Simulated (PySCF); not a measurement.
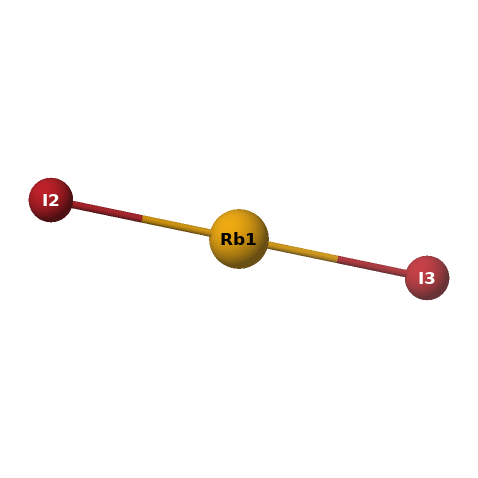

State: charge −1, singlet. The geometry was computed by an optimisation with PBE0/def2-TZVPD with core potentials.

Give these bond angles: I2–Rb1–I3.

```
    angle  degrees
I2–Rb1–I3    180.0
```

Its softest mode lies under 30 cm⁻¹, so another, bent or twisted shape can't be ruled out.

Cost: the calculation behind this (3 atoms in its input) needed 23 s on 4 threads (processor not recorded).
